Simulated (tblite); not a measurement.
# C3H4O2 (SMILES OC1=CCO1): GFN2-xTB

What is the electronic atomisation energy of C3H4O2 at GFN2-xTB? 

Program for the calculation: tblite 0.8.0.

19 further runs of the same task are left out: 19 set aside as unsound or not needed.

## (1) The structure to begin with

The species is C3H4O2 (9 atoms), meant as a singlet with charge 0. SMILES: `OC1=CCO1`. The coordinates come from a GFN2-xTB relaxation. This is one conformer, not always the lowest.

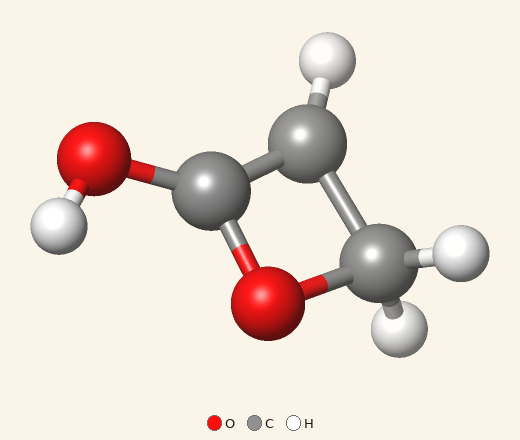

Viewed from a chosen angle; oxygen red, carbon grey, hydrogen white.

## (2) Energy and gradient at GFN2-xTB

calc.py reads:

```python
import json
import numpy as np
from tblite.interface import Calculator

symbols = ["O", "C", "C", "C", "O", "H", "H", "H", "H"]
numbers = np.array([8, 6, 6, 6, 8, 1, 1, 1, 1])
positions = np.array([
    [0.153000, 1.936560, -0.793370],
    [0.093860, 0.706430, -0.294640],
    [0.916640, -0.304110, -0.001550],
    [-0.303300, -1.055750, 0.462250],
    [-1.086890, 0.110250, 0.101930],
    [-0.739450, 2.304240, -0.821010],
    [1.958530, -0.513810, -0.057930],
    [-0.607160, -1.921830, -0.124280],
    [-0.385240, -1.261990, 1.528590],
]) / 0.5291772  # angstrom to bohr

xtb = Calculator("GFN2-xTB", numbers, positions, charge=0, uhf=0)
xtb.set("verbosity", 0)
xtb.set("accuracy", 0.1)
xtb.add("spin-polarization", 1.0)
sp = xtb.singlepoint()

print(f"E(total): {sp.get('energy') * 2625.4996:.8f} kJ/mol")
eps = np.atleast_2d(sp.get("orbital-energies")) * 27.211386
occ = np.atleast_2d(sp.get("orbital-occupations"))
filled = occ.sum(axis=0) if eps.shape[0] == 1 else occ[0]
homo = np.nonzero(filled > 0.5)[0].max()
print("  MO   occupation   energy/eV")
for i in range(max(0, homo - 4), min(eps.shape[1], homo + 5)):
    print(f"{i + 1:4d} {filled[i]:10.4f} {eps[0, i]:12.4f}")
mu = sp.get("dipole") * 2.541746
print(f"Dipole moment: {np.linalg.norm(mu):.4f} D, components " + " ".join(f"{c:.4f}" for c in mu))
q = sp.get("charges")
g = sp.get("gradient")
print("atom     charge      dE/dx        dE/dy        dE/dz   (Eh/bohr)")
for i, s in enumerate(symbols):
    print(f"{s:<2}{i + 1:<3} {q[i]:9.4f} {g[i, 0]:12.7f} {g[i, 1]:12.7f} {g[i, 2]:12.7f}")
print(f"gradient norm {np.linalg.norm(g):.6f} Eh/bohr")
out = {k: np.asarray(sp.get(k)).tolist() for k in ("energy", "gradient", "charges", "dipole", "orbital-energies", "orbital-occupations")}
out.update(symbols=symbols, positions=(positions * 0.529177210903).tolist())
json.dump(out, open("results.json", "w"))
```

Run with:

```console
python calc.py
```

The log of the run:

```text
E(total): -43416.44171548 kJ/mol
  MO   occupation   energy/eV
  10     1.0000     -14.1893
  11     1.0000     -13.0065
  12     1.0000     -12.4129
  13     1.0000     -12.3228
  14     1.0000     -10.2341
  15     0.0000      -5.1122
  16     0.0000      -0.3906
  17     0.0000       1.0289
  18     0.0000       2.0496
Dipole moment: 0.7804 D, components -0.7151 -0.2461 0.1925
atom     charge      dE/dx        dE/dy        dE/dz   (Eh/bohr)
O 1     -0.3738   -0.0001254   -0.0001225    0.0000835
C 2      0.2739   -0.0001575    0.0001222   -0.0000555
C 3     -0.1416    0.0000815   -0.0000393    0.0000210
C 4      0.0796    0.0000728   -0.0000038    0.0000212
O 5     -0.3271    0.0000974    0.0000745   -0.0000409
H 6      0.3317    0.0001134   -0.0000309   -0.0000087
H 7      0.0492   -0.0000604   -0.0000063    0.0000049
H 8      0.0540   -0.0000146    0.0000023    0.0000009
H 9      0.0540   -0.0000072    0.0000037   -0.0000264
gradient norm 0.000361 Eh/bohr
```

It took 0.56 s on 1 thread of Intel Xeon at 2.50GHz (Skylake/Cascade Lake), shared host.

## (3) The C atom: a single-point energy at GFN2-xTB

script.py reads:

```python
# GFN2-xTB single point with ASE
import json
import numpy as np
from ase import Atoms
from tblite.ase import TBLite
from ase.units import kJ, mol as mol_
from ase.units import Debye

mol = Atoms(
    symbols=["C"],
    positions=[
        [0.000000, 0.000000, 0.000000],
    ],
)
start = mol.get_positions()

mol.calc = TBLite(
    method="GFN2-xTB",
    multiplicity=3,
    accuracy=0.1,
    spin_polarization=1.0,
)
print(f"E: {mol.get_potential_energy() / (kJ / mol_):.6f} kJ/mol")
print(f"Dipole: {np.linalg.norm(mol.get_dipole_moment()) / Debye:.4f} D")
print("Charges:", np.round(mol.get_charges(), 4))
json.dump(dict(energy=mol.get_potential_energy(), forces=mol.get_forces().tolist(), dipole=mol.get_dipole_moment().tolist(), charges=mol.get_charges().tolist(),
               symbols=mol.get_chemical_symbols(), start=start.tolist(), final=mol.positions.tolist()), open("results.json", "w"))
```

Run with:

```console
python script.py
```

The log of the run:

```text
------------------------------------------------------------
  cycle        total energy    energy error   density error
------------------------------------------------------------
      1     -1.838646372474  -1.8386464E+00   5.2223297E-01
      2     -1.838646372474   0.0000000E+00   3.1333978E-01
      3     -1.838646372474   1.9761970E-14   1.8798507E-05
      4     -1.838646372474   0.0000000E+00   8.7984014E-14
------------------------------------------------------------

 total:                                   0.001 sec
E: -4827.365387 kJ/mol
Dipole: 0.0000 D
Charges: [0.]
```

Wall time 0.91 s (1 thread of Intel Xeon at 2.50GHz (Skylake/Cascade Lake), shared host).

## (4) The H atom: a single-point energy at GFN2-xTB

geom.xyz reads:

```xyz
1

H      0.000000     0.000000     0.000000
```

run.py reads:

```python
# GFN2-xTB single point
import json
import numpy as np
from tblite.interface import Calculator
from tblite.interface import symbols_to_numbers

symbols = list(map(str, np.loadtxt("geom.xyz", skiprows=2, usecols=0, dtype=str, ndmin=1)))
numbers = np.array(symbols_to_numbers(symbols))
positions = np.loadtxt("geom.xyz", skiprows=2, usecols=(1, 2, 3), ndmin=2) / 0.5291772

calc = Calculator("GFN2-xTB", numbers, positions, charge=0, uhf=1)
calc.set("verbosity", 0)
calc.set("accuracy", 0.1)
calc.add("spin-polarization", 1.0)
sp = calc.singlepoint()

print(f"Total energy: {sp.get('energy'):.8f} Eh")
eps = np.atleast_2d(sp.get("orbital-energies")) * 27.211386
occ = np.atleast_2d(sp.get("orbital-occupations"))
filled = occ.sum(axis=0) if eps.shape[0] == 1 else occ[0]
homo = np.nonzero(filled > 0.5)[0].max()
print(f"HOMO {eps[0, homo]:.4f} eV")
if homo + 1 < eps.shape[1]:
    print(f"LUMO {eps[0, homo + 1]:.4f} eV, gap {eps[0, homo + 1] - eps[0, homo]:.4f} eV")
mu = sp.get("dipole") * 2.541746
print(f"|mu|: {np.linalg.norm(mu):.4f} D, components " + " ".join(f"{c:.4f}" for c in mu))
q = sp.get("charges")
print("Charges:", " ".join(f"{s}{i + 1}={c:+.4f}" for i, (s, c) in enumerate(zip(symbols, q))))
out = {k: np.asarray(sp.get(k)).tolist() for k in ("energy", "gradient", "charges", "dipole", "orbital-energies", "orbital-occupations")}
out.update(symbols=symbols, positions=(positions * 0.529177210903).tolist())
json.dump(out, open("results.json", "w"))
```

Run with:

```console
python run.py
```

The log of the run:

```text
Total energy: -0.42929526 Eh
HOMO -12.6562 eV
|mu|: 0.0000 D, components 0.0000 0.0000 0.0000
Charges: H1=+0.0000
```

It took 0.34 s on 1 thread of Intel Xeon at 2.50GHz (Skylake/Cascade Lake), shared host.

## (5) The O atom: a single-point energy at GFN2-xTB

start.xyz reads:

```xyz
1

O      0.000000     0.000000     0.000000
```

xtb_job.py reads:

```python
import json
import numpy as np
from tblite.interface import Calculator
from tblite.interface import symbols_to_numbers

symbols = list(map(str, np.loadtxt("start.xyz", skiprows=2, usecols=0, dtype=str, ndmin=1)))
numbers = np.array(symbols_to_numbers(symbols))
positions = np.loadtxt("start.xyz", skiprows=2, usecols=(1, 2, 3), ndmin=2) / 0.529177210903

calc = Calculator("GFN2-xTB", numbers, positions, charge=0, uhf=2)
calc.set("verbosity", 0)
calc.set("accuracy", 0.1)
calc.add("spin-polarization", 1.0)
result = calc.singlepoint()

print(f"Energy: {result.get('energy'):.8f} Eh")
eps = np.atleast_2d(result.get("orbital-energies")) * 27.211386
occ = np.atleast_2d(result.get("orbital-occupations"))
filled = occ.sum(axis=0) if eps.shape[0] == 1 else occ[0]
homo = np.nonzero(filled > 0.5)[0].max()
print(f"HOMO {eps[0, homo]:.4f} eV")
if homo + 1 < eps.shape[1]:
    print(f"LUMO {eps[0, homo + 1]:.4f} eV, gap {eps[0, homo + 1] - eps[0, homo]:.4f} eV")
mu = result.get("dipole") * 2.541746
print(f"dipole: {np.linalg.norm(mu):.4f} D, components " + " ".join(f"{c:.4f}" for c in mu))
q = result.get("charges")
print("Charges:", " ".join(f"{s}{i + 1}={c:+.4f}" for i, (s, c) in enumerate(zip(symbols, q))))
out = {k: np.asarray(result.get(k)).tolist() for k in ("energy", "gradient", "charges", "dipole", "orbital-energies", "orbital-occupations")}
out.update(symbols=symbols, positions=(positions * 0.529177210903).tolist())
json.dump(out, open("results.json", "w"))
```

Run the same way, it converges to -3.82331 Eh (log not shown).

## (6) Results

At GFN2-xTB:

| quantity | value |
| --- | --- |
| molecule: total energy | -16.53645 Eh |
| molecule: dipole moment | 0.78 D |
| molecule: HOMO energy | -10.23 eV |
| molecule: LUMO energy | -5.11 eV |
| molecule: HOMO–LUMO gap | 5.12 eV |
| molecule: largest force on an atom | 0.011 eV/Å |
| C atom: total energy | -1.83865 Eh |
| C atom: dipole moment | 0.00 D |
| C atom: largest force on an atom | 0.000 eV/Å |
| H atom: total energy | -0.42930 Eh |
| H atom: dipole moment | 0.00 D |
| H atom: HOMO energy (as the program lists it) | -12.66 eV |
| H atom: largest force on an atom | 0.000 eV/Å |
| O atom: total energy | -3.82331 Eh |
| O atom: dipole moment | 0.00 D |
| O atom: HOMO energy (as the program lists it) | -17.02 eV |
| O atom: largest force on an atom | 0.000 eV/Å |
| electronic atomisation energy | 45.082 eV |

In words: Taking the molecule apart into free atoms costs 45.08 eV (1040 kcal/mol), before zero-point energy and without spin-orbit coupling. Tight-binding and semi-empirical models aren't fitted to free atoms, so this value can be far from the true one.
